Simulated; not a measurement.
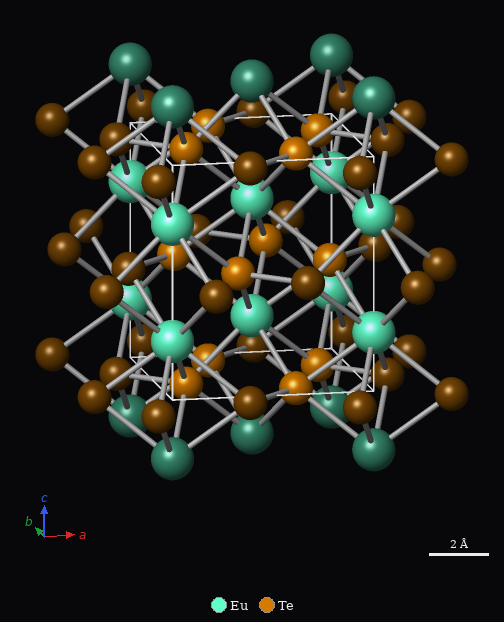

Fig. 1: The input geometry (ball-and-stick view of the cell 2 times as large as that of the calculation, set on its symmetry axes, seen slightly off an axis; neighbours outside the cell are drawn fainter). An atom can appear more than once, as a periodic image. Near neighbours in the periodic cell (some may lie outside the picture): Eu has 8 Te at 3.37 Å; Te has 4 Eu at 3.37 Å and 1 Te at 2.83 Å.

**Run report: EuTe$_{2}$, geometry relaxation (part 1 of 2)**

System: EuTe$_{2}$ (6 atoms in the cell).
Method: DFT r2SCAN, scalar-relativistic, plane waves, PAW, spin-polarised.

Figures and captions count atoms from 1; the log counts them from 0 in places.

Input
```yaml
crystal:
  lattice:
    - [-3.4933316708, 3.4933316708, 4.0760408355]
    - [3.4933316708, -3.4933316708, 4.0760408355]
    - [3.4933316708, 3.4933316708, -4.0760408355]
  atoms:
    - { symbol: Eu, position: [0.75, 0.75, 0.0], spin: 7.56 }
    - { symbol: Eu, position: [0.25, 0.25, 0.0], spin: 7.56 }
    - { symbol: Te, position: [0.3566554772, 0.1433445228, 0.5] }
    - { symbol: Te, position: [0.6433445228, 0.8566554772, 0.5] }
    - { symbol: Te, position: [0.1433445228, 0.6433445228, 0.7866890455] }
    - { symbol: Te, position: [0.8566554772, 0.3566554772, 0.2133109545] }
basis:
  ecutwfc: 500
  ecutrho_ratio: 4
kpoints:
  mp_grid: { grid: [8, 8, 8] }
hamiltonian:
  xc: r2scan
scf:
  occupations: { method: gaussian, width: 0.05 }
output:
  forces: true
  stress: true
  eigenvalues: true
  populations: true
magnetization:
  spin_polarized: true
relax:
  f_tol: 0.01
  max_steps: 40
  cell: { stress_tol: 0.1, fix: [volume] }
```

Machine: 8 threads of Intel Xeon (Granite Rapids), 64 GiB of memory available, shared host.

Run as:
```bash
dft run input.yaml --threads 8 --pin off --max-ram 22528MiB --backend cpu --events-out ev --progress --plain --runs-dir out
```

Output
```
Warning: where an SCF of this run starts from atoms to list the orders of its open shells, Eu (sites 0, 1, from 0) starts with 6.32 μB on its 4f shell and 0.68 μB on its 5d shell, in the place of the 7.56 μB that the deck gives it: its open shells can hold no more by Hund's first rule. To start from spheres of the given moment, type scf.initial_density.shell_occupations: []
Eu: projections on atomic orbitals take those of the free atom [Kr 4d10] 4f7 5s2 5p6 5d0 6s2, of charge +0.00 (hamiltonian.pseudopotentials.projection_atoms); the dataset's partial waves leave at most 1.0e-3 of an orbital's norm unspanned inside its sphere
Engine: dft, x86_64-unknown-linux-gnu
Pseudopotentials: kind: paw
Pseudopotential: Eu, paw, valence charge 17, recommended cutoff 500 eV (meta_gga), Eu.paw
Pseudopotential: Te, paw, valence charge 16, recommended cutoff 500 eV (meta_gga), Te.paw
Functional definition: r2SCAN
  parameter k0 = 0.174
  parameter k1 = 0.065
  parameter a1 = 4.9479
  exchange = r2scan_x(k0 = k0, k1 = k1, a1 = a1)
  correlation = r2scan_c
Crystal: 6 atoms, lattice volume = 198.966 Å³
Basis set: ecut = 500 eV, 5051 PW (Γ), exchange–correlation on 192×192×192 points (64 copies of the dense FFT grid, shifted against one another)
Bands: 68, of which v1, the nominal top of the filled ones, is band 49 counted from 1 (48 counted from 0)
Symmetry: 16 space group operations
Space group: I4/mcm (ITA 140), of the structure as read, at distance tolerance 5.8e-5 Å
Magnetic group: BNS 140.541 (UNI 1201), of the structure as read, at distance tolerance 5.8e-5 Å
k-points: 59 of 512
Non-local potential: Eu, projectors of the file, l = 0: 3, l = 1: 2, l = 2: 2, l = 3: 3
Non-local potential: Te, projectors of the file, l = 0: 2, l = 1: 2, l = 2: 2, l = 3: 2
PAW form: soft (Blöchl's): semilocal exchange-correlation on the pseudo side does not see the compensation charge
PAW frozen core: Eu, regenerated for the run's functional (the file was generated under x = pbe(κ = 0.804, μ = 0.2195149727645171), c = pbe(β = 0.06672455060314922))
PAW frozen core: Te, regenerated for the run's functional (the file was generated under x = pbe(κ = 0.804, μ = 0.2195149727645171), c = pbe(β = 0.06672455060314922))
PAW one-centre angular grid: Eu, 2702 points (default); XC on 160 Gauss nodes
PAW one-centre angular grid: Te, 590 points (default); XC on 160 Gauss nodes
Initial density: superposition of atomic densities (chi_scale 0.1, normalization cell)
Starting moments: Σ|m| = 15.12 μB on 2 of 6 sites
Initial wavefunctions: pseudopotential atomic-orbital guess
Functional: x = r2scan, c = r2scan; τ floored in thin density (d = 2e-4 eV/Å³)
iter 1 solved again at ethr=1.98e-3 eV; its pass at ethr=3.10e-3 eV (dr2=1.94e0 eV) is discarded
SCF iter   1: F=—  HF=-45544.967020 eV  |F-HF|=—  |Δ(HF+E_count)|=         —  Δρ=3.81e-2 (↑3.81e-2 ↓1.74e-2)  dr2=1.98e0  dr2_τ=3.90e-3  dr2_m=1.15e0  M=13.954 μB ∫|m|=14.166 μB  β_m=1.00  ethr=1.98e-3  ⟨swp⟩=3.4  Hψ=45550  notcnv=0
Mixer restart at iter 1: flushing history
preconditioner: auto → Kerker (q_TF=auto, 2.425 Å⁻¹)  [metal: Δε(μ)=0.009 eV  Ē_g=7.774 eV  σ=0.050 eV  W_gap=0.10  n_scr=50 (ndim 8)  ℏωp=17.1 eV  f_vac=0.000  D(μ)=5.08/eV (n_scr^D=26)]
spin=Collinear: Kerker preconditioning applied to the charge; magnetization (m = ρ↑ − ρ↓) channel mixes plain (no charge-response kernel on spin).
SCF iter   2: F=—  HF=-45545.789933 eV  |F-HF|=—  |Δ(HF+E_count)|=   8.23e-1  Δρ=1.03e-2 (↑1.01e-2 ↓1.03e-2)  dr2=8.58e-1  dr2_τ=1.80e-2  dr2_m=3.98e-3  M=13.925 μB ∫|m|=14.157 μB  β_m=1.00  ethr=1.98e-3  ⟨swp⟩=4.0  Hψ=17511  notcnv=0  defer=671  κ⁻¹=1.0e0(r=1)
SCF iter   3: F=—  HF=-45546.468612 eV  |F-HF|=—  |Δ(HF+E_count)|=   6.79e-1  Δρ=7.87e-3 (↑7.87e-3 ↓7.35e-3)  dr2=5.19e-1  dr2_τ=2.42e-3  dr2_m=6.80e-4  M=13.984 μB ∫|m|=14.216 μB  β_m=1.00  ethr=8.75e-4  ⟨swp⟩=3.2  Hψ=13000  notcnv=0  defer=669  κ⁻¹=4.2e-2(r=2)
SCF iter   4: F=—  HF=-45547.468634 eV  |F-HF|=—  |Δ(HF+E_count)|=    1.00e0  Δρ=5.05e-3 (↑5.05e-3 ↓2.38e-3)  dr2=1.64e-1  dr2_τ=6.45e-4  dr2_m=6.63e-3  M=14.000 μB ∫|m|=14.281 μB  β_m=1.00  ethr=5.29e-4  ⟨swp⟩=4.5  Hψ=17568  notcnv=0  defer=669  κ⁻¹=1.0e-2(r=3)
SCF iter   5: F=—  HF=-45547.633566 eV  |F-HF|=—  |Δ(HF+E_count)|=   1.65e-1  Δρ=4.08e-3 (↑4.08e-3 ↓2.09e-3)  dr2=1.39e-1  dr2_τ=2.40e-4  dr2_m=3.72e-3  M=14.000 μB ∫|m|=14.290 μB  β_m=1.00  ethr=1.68e-4  ⟨swp⟩=4.1  Hψ=16936  notcnv=0  defer=807  κ⁻¹=9.1e-4(r=4)
SCF iter   6: F=—  HF=-45547.647222 eV  |F-HF|=—  |Δ(HF+E_count)|=   1.37e-2  Δρ=3.40e-3 (↑3.40e-3 ↓2.03e-3)  dr2=1.17e-1  dr2_τ=2.28e-4  dr2_m=1.82e-3  M=14.000 μB ∫|m|=14.285 μB  β_m=1.00  ethr=1.42e-4  ⟨swp⟩=2.0  Hψ=9345  notcnv=0  defer=860  κ⁻¹=3.6e-4(r=5)
SCF iter   7: F=—  HF=-45547.619642 eV  |F-HF|=—  |Δ(HF+E_count)|=   2.76e-2  Δρ=1.40e-3 (↑1.40e-3 ↓9.08e-4)  dr2=5.88e-3  dr2_τ=6.53e-5  dr2_m=6.75e-4  M=14.000 μB ∫|m|=14.257 μB  β_m=1.00  ethr=1.20e-4  ⟨swp⟩=5.0  Hψ=18577  notcnv=0  defer=876  κ⁻¹=4.5e-5(r=6)
SCF iter   8: F=—  HF=-45547.627839 eV  |F-HF|=—  |Δ(HF+E_count)|=   8.20e-3  Δρ=1.41e-3 (↑1.41e-3 ↓7.60e-4)  dr2=5.84e-3  dr2_τ=2.49e-5  dr2_m=3.22e-4  M=14.000 μB ∫|m|=14.254 μB  β_m=1.00  ethr=6.00e-6  ⟨swp⟩=2.3  Hψ=14176  notcnv=0  defer=896  κ⁻¹=3.5e-5(r=7)
SCF iter   9: F=—  HF=-45547.642927 eV  |F-HF|=—  |Δ(HF+E_count)|=   1.51e-2  Δρ=4.36e-4 (↑4.36e-4 ↓3.26e-4)  dr2=9.25e-4  dr2_τ=8.89e-6  dr2_m=5.82e-5  M=14.000 μB ∫|m|=14.251 μB  β_m=1.00  ethr=5.96e-6  ⟨swp⟩=2.7  Hψ=15512  notcnv=0  defer=941  κ⁻¹=2.9e-5(r=8)
SCF iter  10: F=—  HF=-45547.643818 eV  |F-HF|=—  |Δ(HF+E_count)|=   8.92e-4  Δρ=3.87e-4 (↑3.87e-4 ↓1.61e-4)  dr2=5.67e-4  dr2_τ=2.01e-6  dr2_m=5.52e-5  M=14.000 μB ∫|m|=14.247 μB  β_m=1.00  ethr=9.43e-7  ⟨swp⟩=2.1  Hψ=12631  notcnv=0  defer=941  κ⁻¹=1.9e-4(r=8)
SCF iter  11: F=—  HF=-45547.644526 eV  |F-HF|=—  |Δ(HF+E_count)|=   7.08e-4  Δρ=1.67e-4 (↑1.67e-4 ↓9.96e-5)  dr2=1.42e-4  dr2_τ=6.11e-7  dr2_m=1.19e-5  M=14.000 μB ∫|m|=14.245 μB  β_m=1.00  ethr=5.79e-7  ⟨swp⟩=2.1  Hψ=14764  notcnv=0  defer=942  κ⁻¹=5.8e-5(r=8)
SCF iter  12: F=—  HF=-45547.644682 eV  |F-HF|=—  |Δ(HF+E_count)|=   1.55e-4  Δρ=7.13e-5 (↑7.13e-5 ↓5.01e-5)  dr2=2.47e-5  dr2_τ=1.54e-7  dr2_m=6.77e-7  M=14.000 μB ∫|m|=14.247 μB  β_m=1.00  ethr=1.45e-7  ⟨swp⟩=2.0  Hψ=14738  notcnv=0  defer=943  κ⁻¹=3.2e-5(r=8)
SCF iter  13: F=—  HF=-45547.644680 eV  |F-HF|=—  |Δ(HF+E_count)|=   1.11e-6  Δρ=3.27e-5 (↑3.27e-5 ↓2.95e-5)  dr2=8.68e-6  dr2_τ=3.81e-8  dr2_m=6.56e-8  M=14.000 μB ∫|m|=14.247 μB  β_m=1.00  ethr=2.53e-8  ⟨swp⟩=2.5  Hψ=11806  notcnv=0  defer=943  κ⁻¹=2.0e-5(r=8)
SCF iter  14: F=—  HF=-45547.644680 eV  |F-HF|=—  |Δ(HF+E_count)|=   8.84e-7  Δρ=1.76e-5 (↑1.76e-5 ↓1.48e-5)  dr2=2.70e-6  dr2_τ=1.32e-8  dr2_m=8.03e-8  M=14.000 μB ∫|m|=14.247 μB  β_m=1.00  ethr=8.85e-9  ⟨swp⟩=2.0  Hψ=13687  notcnv=0  defer=943  κ⁻¹=2.1e-6(r=8)
SCF iter  15: F=—  HF=-45547.644680 eV  |F-HF|=—  |Δ(HF+E_count)|=   2.20e-7  Δρ=3.10e-5 (↑3.10e-5 ↓9.55e-6)  dr2=2.42e-6  dr2_τ=4.25e-9  dr2_m=3.68e-7  M=14.000 μB ∫|m|=14.247 μB  β_m=1.00  ethr=2.76e-9  ⟨swp⟩=2.1  Hψ=13819  notcnv=0  defer=943  κ⁻¹=6.9e-5(r=8)
SCF iter  16: F=—  HF=-45547.644682 eV  |F-HF|=—  |Δ(HF+E_count)|=   2.24e-6  Δρ=8.93e-6 (↑8.93e-6 ↓5.59e-6)  dr2=3.47e-7  dr2_τ=1.64e-9  dr2_m=2.62e-8  M=14.000 μB ∫|m|=14.247 μB  β_m=1.00  ethr=2.47e-9  ⟨swp⟩=2.0  Hψ=13809  notcnv=0  defer=943  κ⁻¹=2.5e-5(r=8)
SCF iter  17: F=—  HF=-45547.644682 eV  |F-HF|=—  |Δ(HF+E_count)|=   4.58e-7  Δρ=7.94e-6 (↑7.94e-6 ↓4.86e-6)  dr2=1.32e-7  dr2_τ=2.20e-9  dr2_m=2.48e-8  M=14.000 μB ∫|m|=14.247 μB  β_m=1.00  ethr=3.55e-10  ⟨swp⟩=2.2  Hψ=13856  notcnv=0  defer=943  κ⁻¹=4.1e-5(r=8)
SCF iter  18: F=—  HF=-45547.644682 eV  |F-HF|=—  |Δ(HF+E_count)|=   6.29e-7  Δρ=2.44e-6 (↑2.44e-6 ↓1.87e-6)  dr2=1.82e-8  dr2_τ=3.19e-10  dr2_m=1.14e-9  M=14.000 μB ∫|m|=14.247 μB  β_m=1.00  ethr=1.34e-10  ⟨swp⟩=2.0  Hψ=13817  notcnv=0  defer=943  κ⁻¹=6.9e-6(r=8)
SCF iter  19: F=—  HF=-45547.644682 eV  |F-HF|=—  |Δ(HF+E_count)|=   4.62e-8  Δρ=2.21e-6 (↑2.21e-6 ↓9.77e-7)  dr2=1.17e-8  dr2_τ=1.31e-10  dr2_m=2.52e-9  M=14.000 μB ∫|m|=14.247 μB  β_m=1.00  ethr=1.86e-11  ⟨swp⟩=2.9  Hψ=14213  notcnv=0  defer=943  κ⁻¹=4.1e-6(r=8)
SCF iter  20: F=-45547.644682 eV  HF=-45547.644682 eV  |F-HF|=1.78e-9  |Δ(HF+E_count)|=   2.02e-8  Δρ=1.20e-6 (↑1.20e-6 ↓4.74e-7)  dr2=3.00e-9  dr2_τ=1.91e-11  dr2_m=5.11e-10  M=14.000 μB ∫|m|=14.247 μB  ethr=1.19e-11  ⟨swp⟩=11.5  Hψ=39458  notcnv=0
SCF 1 converged in 20 iterations: F = -45547.644682 eV  dr2 = 3.00e-9
  greatest PAW one-centre occupation: 0.997 electrons in one spin orbital (limit 2), on the Te atom at site 5 (counted from 0), in its partial waves of l = 2
relax step   1: F+E_penalty+E_count = -45547.64468222 eV  Δ(F+E_penalty+E_count) = +0.000e0 eV  max|allowed force component| = 6.851e-3 eV/Å  Δτ_max = 0.0000 Å  P = -0.092 GPa  Ω = 198.966 Å³  fix = [volume]  reactions: volume -0.092 GPa  (20 SCF iters, dr2 threshold 1.00e-7 eV, accepted)
Initial density: handed on by an earlier stage of this run
Starting moments: Σ|m| = 15.12 μB on 2 of 6 sites; this step starts from the density that it was given
Initial wavefunctions: pseudopotential atomic-orbital guess (no wavefunctions were taken with the density)
iter 1 solved again at ethr=1.57e-7 eV; its pass at ethr=3.10e-3 eV (dr2=1.54e-4 eV) is discarded
SCF iter   1: F=—  HF=-45547.644756 eV  |F-HF|=—  |Δ(HF+E_count)|=         —  Δρ=3.34e-6 (↑3.34e-6 ↓7.75e-7)  dr2=1.79e-8  dr2_τ=1.05e-9  dr2_m=5.64e-9  M=14.000 μB ∫|m|=14.247 μB  β_m=1.00  ethr=1.57e-7  ⟨swp⟩=4.5  Hψ=60764  notcnv=0
eigensolver tolerance schedule: the retry pair's looser diagonalisation over-reported the residual by 8599.41 of it (diagonalisation noise at 0.77 of the residual, at the tolerance the schedule requests for it); recorded, not acted on — ethr = c·dr2/N_el stays at c = 1.0e-1
preconditioner: auto → Resta (q_TF=auto, 2.425 Å⁻¹)  ε∞=5.5  [insulator: Δε(μ)=0.048 eV  Ē_g=8.082 eV  σ=0.050 eV  W_gap=0.50  n_scr=50 (ndim 8)  ℏωp=17.1 eV  f_vac=0.000  D(μ)=0.66/eV (n_scr^D=0)  ε∞_Penn≈5.5]
spin=Collinear: Resta preconditioning applied to the charge; magnetization (m = ρ↑ − ρ↓) channel mixes plain (no charge-response kernel on spin).
SCF iter   2: F=—  HF=-45547.644682 eV  |F-HF|=—  |Δ(HF+E_count)|=   7.37e-5  Δρ=3.69e-6 (↑3.69e-6 ↓1.09e-6)  dr2=1.47e-8  dr2_τ=8.33e-10  dr2_m=9.78e-9  M=14.000 μB ∫|m|=14.247 μB  β_m=1.00  ethr=1.83e-11  ⟨swp⟩=4.3  Hψ=19840  notcnv=0  κ⁻¹=1.0e0(r=1)
preconditioner: auto → Kerker (q_TF=auto, 2.425 Å⁻¹)  [metal: Δε(μ)=0.048 eV  Ē_g=8.082 eV  σ=0.050 eV  W_gap=0.50  n_scr=50 (ndim 8)  ℏωp=17.1 eV  f_vac=0.000  D(μ)=0.66/eV (n_scr^D=0)]
spin=Collinear: Kerker preconditioning applied to the charge; magnetization (m = ρ↑ − ρ↓) channel mixes plain (no charge-response kernel on spin).
SCF iter   3: F=—  HF=-45547.644682 eV  |F-HF|=—  |Δ(HF+E_count)|=   1.41e-9  Δρ=1.82e-6 (↑1.82e-6 ↓4.67e-7)  dr2=5.51e-9  dr2_τ=1.97e-10  dr2_m=1.85e-9  M=14.000 μB ∫|m|=14.247 μB  β_m=1.00  ethr=1.50e-11  ⟨swp⟩=2.0  Hψ=11329  notcnv=0  κ⁻¹=1.7e-2(r=2)
SCF iter   4: F=—  HF=-45547.644682 eV  |F-HF|=—  |Δ(HF+E_count)|=  8.59e-10  Δρ=6.68e-7 (↑6.68e-7 ↓2.52e-7)  dr2=1.22e-9  dr2_τ=3.33e-11  dr2_m=1.81e-10  M=14.000 μB ∫|m|=14.247 μB  β_m=1.00  ethr=5.62e-12  ⟨swp⟩=2.0  Hψ=12508  notcnv=0  κ⁻¹=2.5e-3(r=3)
SCF iter   5: F=—  HF=-45547.644682 eV  |F-HF|=—  |Δ(HF+E_count)|=  1.82e-10  Δρ=4.63e-7 (↑4.63e-7 ↓2.11e-7)  dr2=6.34e-10  dr2_τ=1.49e-11  dr2_m=1.01e-10  M=14.000 μB ∫|m|=14.247 μB  β_m=1.00  ethr=1.25e-12  ⟨swp⟩=2.0  Hψ=9657  notcnv=0  κ⁻¹=1.6e-4(r=4)
SCF iter   6: F=—  HF=-45547.644682 eV  |F-HF|=—  |Δ(HF+E_count)|=  4.73e-10  Δρ=3.23e-7 (↑3.23e-7 ↓1.48e-7)  dr2=2.99e-10  dr2_τ=6.63e-12  dr2_m=5.72e-11  M=14.000 μB ∫|m|=14.247 μB  β_m=1.00  ethr=1.00e-12  ⟨swp⟩=1.5  Hψ=11324  notcnv=0  κ⁻¹=6.7e-5(r=5)
SCF iter   7: F=—  HF=-45547.644682 eV  |F-HF|=—  |Δ(HF+E_count)|=  3.06e-10  Δρ=1.04e-7 (↑1.04e-7 ↓5.83e-8)  dr2=4.41e-11  dr2_τ=6.34e-13  dr2_m=3.22e-12  M=14.000 μB ∫|m|=14.247 μB  β_m=1.00  ethr=1.00e-12  ⟨swp⟩=2.2  Hψ=13165  notcnv=0  κ⁻¹=7.0e-6(r=6)
SCF iter   8: F=-45547.644682 eV  HF=-45547.644682 eV  |F-HF|=1.46e-11  |Δ(HF+E_count)|=  7.28e-12  Δρ=7.82e-8 (↑7.82e-8 ↓4.15e-8)  dr2=3.43e-11  dr2_τ=3.61e-13  dr2_m=2.58e-12  M=14.000 μB ∫|m|=14.247 μB  ethr=1.00e-12  ⟨swp⟩=2.9  Hψ=23332  notcnv=0
SCF 2 converged in 8 iterations: F = -45547.644682 eV  dr2 = 3.43e-11
relax step   2: F+E_penalty+E_count = -45547.64468222 eV  Δ(F+E_penalty+E_count) = -2.328e-9 eV  max|allowed force component| = 6.846e-3 eV/Å  Δτ_max = 0.0000 Å  P = -0.092 GPa  Ω = 198.966 Å³  fix = [volume]  reactions: volume -0.092 GPa  stress off target by 4.50e-2 GPa on what of the cell is left free  SCF on the basis re-selected at this cell (its energy is not comparable with the rows above)  (8 SCF iters)
```

Timing: the r2SCAN fixed-volume relaxation behind this (6 atoms in its input) took 51 s of wall time on 8 threads of Intel Xeon 6975P-C (Granite Rapids). The machine was shared with other jobs. The program was a development build.
